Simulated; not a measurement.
# triplet C4H4O: levels of theory compared

Wanted: a comparison of 6 runs (UB3LYP/6-31G*, UB2PLYP/cc-pVDZ, UCAM-B3LYP/cc-pVDZ, UPBE/cc-pVDZ, UPBE0/cc-pVDZ, USVWN5/cc-pVDZ) of triplet C4H4O. 

Program for the calculation: unnamed code.

49 further runs of the same task are left out: 49 set aside as unsound or not needed. Runs told in other sessions of the task aren't counted.

**1. Starting point**

C4H4O: 9 atoms, total charge 0, spin state triplet. SMILES of the parent species: `C#COC=C`. The coordinates come from a PBE0-D4/def2-TZVP relaxation. This is one conformer, not always the lowest. That shape belongs to the parent species and isn't relaxed for this state.

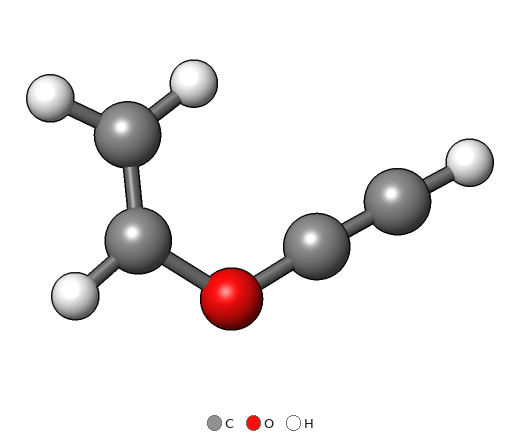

Viewed from a chosen angle; carbon grey, oxygen red, hydrogen white.

**2. A single-point energy at UB3LYP/6-31G(d) (Cartesian functions) (run 1)**

Contents of molecule.yaml:

```yaml
crystal:
  periodic: [false, false, false]
  atoms:
    - symbol: C
      position_ang: [0.660200, 1.980200, 0.871800]
    - symbol: C
      position_ang: [0.897000, 0.967400, 0.277900]
    - symbol: O
      position_ang: [1.206000, -0.111200, -0.369100]
    - symbol: C
      position_ang: [0.210700, -1.043500, -0.602500]
    - symbol: C
      position_ang: [-1.047000, -0.935700, -0.221200]
    - symbol: H
      position_ang: [0.461600, 2.882200, 1.397400]
    - symbol: H
      position_ang: [0.630300, -1.876400, -1.148800]
    - symbol: H
      position_ang: [-1.736800, -1.731900, -0.461900]
    - symbol: H
      position_ang: [-1.407900, -0.073700, 0.325400]
basis:
  gaussian:
    orbitals: "6-31G*"
magnetization:
  spin_polarized: true
  initial_magnetization: 2
accuracy: high
output: {orbitals: {seedname: orbitals}}
hamiltonian:
  xc: {name: B3LYP}
```

The run is started by

```bash
$ dft run molecule.yaml --threads 1 --pin off --max-ram 2610MiB --events-out events.jsonl --progress --plain --runs-dir runs
```

Standard output:

```text
Warning: RAYON_NUM_THREADS=1 ignored (pool sized by the plan → 1); use --threads N
Functional definition: B3LYP
  name "B3LYP"
  parameter a0 = 0.2
  parameter ax = 0.72
  parameter ac = 0.81
  exchange = (1 - a0 - ax)*slater_x + ax*b88_x + a0*exact_x
  correlation = (1 - ac)*vwn_rpa_c + ac*lyp_c
1845 factors; integrals over basis functions are off by at most 3.0e-9 eV
mean field evaluation 1: about -6245.9258 eV, gradient 3.4e1 eV
mean field evaluation 2: about -6242.8519 eV, gradient 4.2e1 eV
mean field evaluation 4: about -6251.7877 eV, gradient 4.0e0 eV
mean field evaluation 8: about -6252.0477 eV, gradient 1.1e0 eV
mean field evaluation 16: about -6252.0621 eV, gradient 5.2e-3 eV
mean field evaluation 32: about -6252.0621 eV, gradient 3.2e-8 eV
mean field -6252.06212910 eV, -229.7590454445 hartree, gradient 3.2e-8 eV, S^2 2.007443; 0 other end points of the search recorded, 0 dependent functions left out
reference -6252.06216267 eV, -229.7590466783 hartree; 19, 17 occupied and 64, 66 virtual orbitals, 1845 factors
Total energy: -6252.06216267 eV, -229.7590466783 hartree
```

Wall time 10 s (1 thread of Arm Neoverse V2, shared host); peak memory 0.35 GiB.

**3. A single-point energy at UB2PLYP/cc-pVDZ (run 2)**

Contents of molecule.yaml:

```yaml
crystal:
  periodic: [false, false, false]
  atoms:
    - {symbol: C, position_ang: [0.660200, 1.980200, 0.871800]}
    - {symbol: C, position_ang: [0.897000, 0.967400, 0.277900]}
    - {symbol: O, position_ang: [1.206000, -0.111200, -0.369100]}
    - {symbol: C, position_ang: [0.210700, -1.043500, -0.602500]}
    - {symbol: C, position_ang: [-1.047000, -0.935700, -0.221200]}
    - {symbol: H, position_ang: [0.461600, 2.882200, 1.397400]}
    - {symbol: H, position_ang: [0.630300, -1.876400, -1.148800]}
    - {symbol: H, position_ang: [-1.736800, -1.731900, -0.461900]}
    - {symbol: H, position_ang: [-1.407900, -0.073700, 0.325400]}
basis:
  gaussian: {orbitals: cc-pVDZ}
magnetization: {spin_polarized: true, initial_magnetization: 2}
hamiltonian: {xc: {name: B2PLYP}}
correlation: {frozen_orbitals: {C: 1, H: 0, O: 1}}
accuracy: high
output: {orbitals: {seedname: orbitals}}
```

The run is started by

```bash
$ dft run molecule.yaml --threads 1 --pin off --max-ram 2610MiB --events-out events.jsonl --progress --plain --runs-dir runs
```

Standard output, cut to the lines that bear on the results:

```text
Warning: RAYON_NUM_THREADS=1 ignored (pool sized by the plan → 1); use --threads N
Functional definition: B2PLYP
  name "B2PLYP"
[...]
2045 factors; integrals over basis functions are off by at most 3.0e-9 eV
[...]
mean field -6240.04823338 eV, -229.3175429202 hartree, gradient 1.2e-8 eV, S^2 2.012182; 0 other end points of the search recorded, 0 dependent functions left out
5 core orbitals not correlated: weight in the atoms' cores, before any rotation towards them, 1.000 or more for the frozen orbitals, at most 0.000 for the correlated occupied ones
reference -6240.04825755 eV, -229.3175438082 hartree; 14, 12 occupied and 71, 73 virtual orbitals, 2045 factors
second order -22.07780575 eV of doubles, -0.00000000 eV of singles
Total energy: -6246.00926510 eV, -229.5366067952 hartree
```

It took 17 s on 1 thread of Arm Neoverse V2, shared host; peak memory 0.4 GiB.

Run 3 isn't shown in full; the table further down has it.

**4. A single-point energy at UPBE/cc-pVDZ (run 4)**

Contents of in.yaml:

```yaml
basis:
  gaussian:
    orbitals: cc-pVDZ
crystal:
  periodic: [false, false, false]
  atoms:
    - {symbol: C, position_ang: [0.660200, 1.980200, 0.871800]}
    - {symbol: C, position_ang: [0.897000, 0.967400, 0.277900]}
    - {symbol: O, position_ang: [1.206000, -0.111200, -0.369100]}
    - {symbol: C, position_ang: [0.210700, -1.043500, -0.602500]}
    - {symbol: C, position_ang: [-1.047000, -0.935700, -0.221200]}
    - {symbol: H, position_ang: [0.461600, 2.882200, 1.397400]}
    - {symbol: H, position_ang: [0.630300, -1.876400, -1.148800]}
    - {symbol: H, position_ang: [-1.736800, -1.731900, -0.461900]}
    - {symbol: H, position_ang: [-1.407900, -0.073700, 0.325400]}
magnetization:
  spin_polarized: true
  initial_magnetization: 2
accuracy: high
output:
  orbitals: {seedname: orbitals}
hamiltonian:
  xc: pbe
```

The run is started by

```bash
$ dft run in.yaml --threads 1 --pin off --max-ram 2610MiB --events-out events.jsonl --progress --plain --runs-dir runs
```

Standard output:

```text
Warning: RAYON_NUM_THREADS=1 ignored (pool sized by the plan → 1); use --threads N
Functional definition: PBE
  name "PBE"
  parameter kappa = 0.804
  parameter beta = 0.06672455060314922
  exchange = pbe_x(kappa = kappa, mu = beta*pi^2/3)
  correlation = pbe_c(beta = beta)
2045 factors; integrals over basis functions are off by at most 3.0e-9 eV
mean field evaluation 1: about -6234.9718 eV, gradient 4.3e1 eV
mean field evaluation 2: about -6211.6337 eV, gradient 7.4e1 eV
mean field evaluation 4: about -6241.4247 eV, gradient 2.2e1 eV
mean field evaluation 8: about -6244.8873 eV, gradient 1.0e0 eV
mean field evaluation 16: about -6244.8873 eV, gradient 1.2e-3 eV
mean field evaluation 32: about -6242.8903 eV, gradient 4.0e0 eV
mean field -6244.88729405 eV, -229.4953751198 hartree, gradient 4.0e-8 eV, S^2 2.005209; 3 other end points of the search recorded, 0 dependent functions left out
reference -6244.88729713 eV, -229.4953752328 hartree; 19, 17 occupied and 71, 73 virtual orbitals, 2045 factors
Total energy: -6244.88729713 eV, -229.4953752328 hartree
```

Run time: 12 s. Hardware: 1 thread of Arm Neoverse V2, shared host; peak memory 0.29 GiB.

Run 5 isn't shown in full; the table further down has it.

**5. A single-point energy at USVWN5/cc-pVDZ (run 6)**

Contents of job.yaml:

```yaml
crystal:
  periodic: [false, false, false]
  atoms:
    - symbol: C
      position_ang: [0.660200, 1.980200, 0.871800]
    - symbol: C
      position_ang: [0.897000, 0.967400, 0.277900]
    - symbol: O
      position_ang: [1.206000, -0.111200, -0.369100]
    - symbol: C
      position_ang: [0.210700, -1.043500, -0.602500]
    - symbol: C
      position_ang: [-1.047000, -0.935700, -0.221200]
    - symbol: H
      position_ang: [0.461600, 2.882200, 1.397400]
    - symbol: H
      position_ang: [0.630300, -1.876400, -1.148800]
    - symbol: H
      position_ang: [-1.736800, -1.731900, -0.461900]
    - symbol: H
      position_ang: [-1.407900, -0.073700, 0.325400]
basis:
  gaussian:
    orbitals: cc-pVDZ
magnetization:
  spin_polarized: true
  initial_magnetization: 2
hamiltonian:
  xc: {name: SVWN5}
accuracy: high
output: {orbitals: {seedname: orbitals}}
```

The run is started by

```bash
$ dft run job.yaml --threads 1 --pin off --max-ram 2610MiB --events-out events.jsonl --progress --plain --runs-dir runs
```

Standard output:

```text
Warning: RAYON_NUM_THREADS=1 ignored (pool sized by the plan → 1); use --threads N
Functional definition: SVWN5
  name "SVWN5"
  exchange = slater_x
  correlation = vwn5_c
2045 factors; integrals over basis functions are off by at most 3.0e-9 eV
mean field evaluation 1: about -6188.0113 eV, gradient 4.4e1 eV
mean field evaluation 2: about -6164.1236 eV, gradient 7.5e1 eV
mean field evaluation 4: about -6194.9467 eV, gradient 2.3e1 eV
mean field evaluation 8: about -6198.5954 eV, gradient 7.9e-1 eV
mean field evaluation 16: about -6198.5929 eV, gradient 3.7e-4 eV
mean field evaluation 32: about -6193.9915 eV, gradient 1.7e1 eV
mean field -6198.59290221 eV, -227.7940875992 hartree, gradient 1.8e-8 eV, S^2 2.003069; 3 other end points of the search recorded, 0 dependent functions left out
reference -6198.59290515 eV, -227.7940877070 hartree; 19, 17 occupied and 71, 73 virtual orbitals, 2045 factors
Total energy: -6198.59290515 eV, -227.7940877070 hartree
```

Wall time 6.9 s (1 thread of Arm Neoverse V2, shared host); peak memory 0.28 GiB.

**6. The series**

```
run                                level  Cartesian functions  frozen core orbitals  energy (Eh)  HOMO energy (eV)   ⟨S²⟩  wall time
  1  UB3LYP/6-31G* (Cartesian functions)                  yes                     –  -229.759047             -2.38  2.007       10 s
  2                      UB2PLYP/cc-pVDZ                   no                     5  -229.536607             -4.20  2.012       17 s
  3                   UCAM-B3LYP/cc-pVDZ                   no                     –  -229.657633             -4.25  2.008       14 s
  4                         UPBE/cc-pVDZ                   no                     –  -229.495375             -1.52  2.005       12 s
  5                        UPBE0/cc-pVDZ                   no                     –  -229.508487             -2.97  2.009       12 s
  6                       USVWN5/cc-pVDZ                   no                     –  -227.794088             -1.46  2.003      6.9 s
```

**7. Outcome**

| quantity | value |
| --- | --- |
| run 6: total energy | -227.79409 Eh |
| run 6: HOMO energy (highest over α and β) | -1.46 eV |
| run 6: ⟨S²⟩ | 2.003 |

What this shows: Totals of different functionals can't be ranked against each other. All runs together took 72 s, the longest 17 s.
